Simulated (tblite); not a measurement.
# Run report: C₃H₁₀BO₂Si, frequency calculation

The run: frequency calculation of C₃H₁₀BO₂Si, multiplicity 2. Method and program: GFN2-xTB harmonic vibrations, gas phase (tblite 0.8.0).

It belongs to a series of runs on one base structure; here: H removed from O.

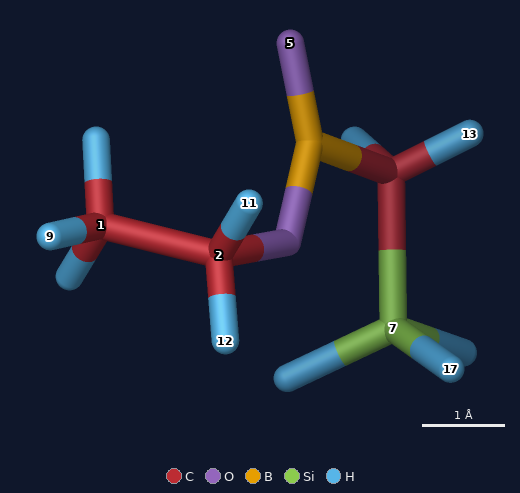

**Figure 1.** The structure as given in the input (stick view, seen at a tilt; atoms are numbered from 1 in the order of the input). Bond lengths as drawn: B–C 1.69 Å, B–O 1.25 to 1.38 Å, C–C 1.52 Å, C–H 1.08 to 1.10 Å, C–O 1.42 Å, C–Si 1.91 Å and H–Si 1.46 to 1.48 Å.

Input
```
{"job": {"kind": "ir", "xc": "GFN2-xTB", "basis": "xTB"}, "charge": 0, "multiplicity": 2}
C     -2.443565     0.243255    -0.423260
C     -1.275106    -0.522543    -1.028915
O     -0.067891    -0.293302    -0.326229
B      0.142062    -0.717607     0.965412
O     -0.431344    -1.349754     1.877497
C      1.695740    -0.159301     1.343254
Si     2.120428     0.768672    -0.266994
H     -2.593948    -0.078820     0.604661
H     -3.348742     0.050982    -0.993334
H     -2.238269     1.311417    -0.428551
H     -1.494894    -1.597057    -1.031536
H     -1.086755    -0.193860    -2.056544
H      2.329894    -1.011441     1.561828
H      1.642232     0.460550     2.231409
H      3.471516     1.265085     0.095614
H      1.287205     1.943365    -0.495120
H      2.284438    -0.107612    -1.420566
```

The first line tells a small driver script what to run in tblite; the rest is the geometry in Å.

Hardware: 1 CPU thread, shared host.

Launched with:
```bash
OMP_NUM_THREADS=1 python <driver script> task.json out
```

What the program printed
```
mode    cm-1     km/mol
  1      27.6      0.40
  2      60.7      6.35
  3      97.6      5.35
  4      98.5      0.91
  5     185.6      2.45
  6     239.5      4.43
  7     258.7      0.48
  8     287.3      9.19
  9     374.2      4.12
 10     451.1     32.07
 11     492.5     11.21
 12     528.8     19.31
 13     567.3     26.93
 14     648.3     77.64
 15     693.7    130.98
 16     702.1      7.00
 17     727.6    208.33
 18     816.6     90.84
 19     820.2    130.03
 20     828.0    252.77
 21     843.8     47.66
 22     861.6     34.97
 23     958.2     47.89
 24    1017.7      9.01
 25    1089.8     17.71
 26    1115.9    148.43
 27    1151.4     12.82
 28    1256.1      1.16
 29    1327.1     11.15
 30    1398.3     12.53
 31    1427.8      1.16
 32    1460.7      0.88
 33    1477.9      6.42
 34    1492.4      3.38
 35    1623.3    253.93
 36    2075.7    235.97
 37    2293.7    126.01
 38    2306.1    397.58
 39    2911.0     36.45
 40    2937.6     27.43
 41    3034.0      7.43
 42    3037.9      6.80
 43    3038.5     44.93
 44    3042.6     22.02
 45    3045.3     21.27
```

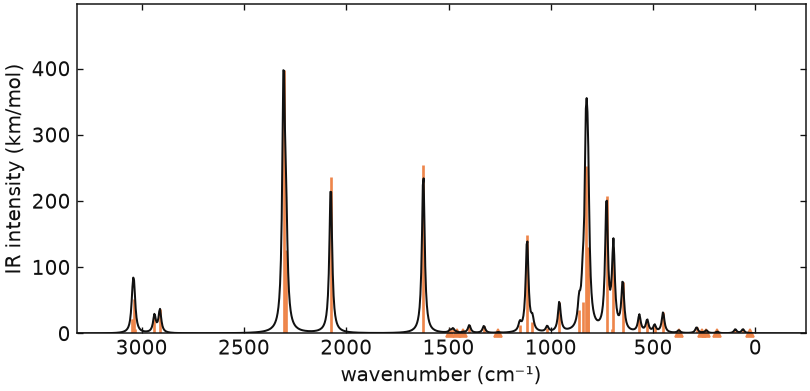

**Figure 2.** Harmonic infrared spectrum, unscaled: sticks (degenerate modes added up, dark ones marked on the axis) with a Lorentzian envelope of 16 cm⁻¹ full width, scaled to the tallest stick. 45 modes from 28 to 3045 cm⁻¹, none imaginary. The strongest line is at 2306 cm⁻¹ (398 km/mol).

Summary

- outcome: converged
- total energy: −615.7505 eV
- zero-point energy: 78.8130 kcal/mol
- wall time: 0.58 s
- peak memory: 0.18 GiB

Hardware: one thread of Arm Neoverse V1. The machine was shared with other jobs.
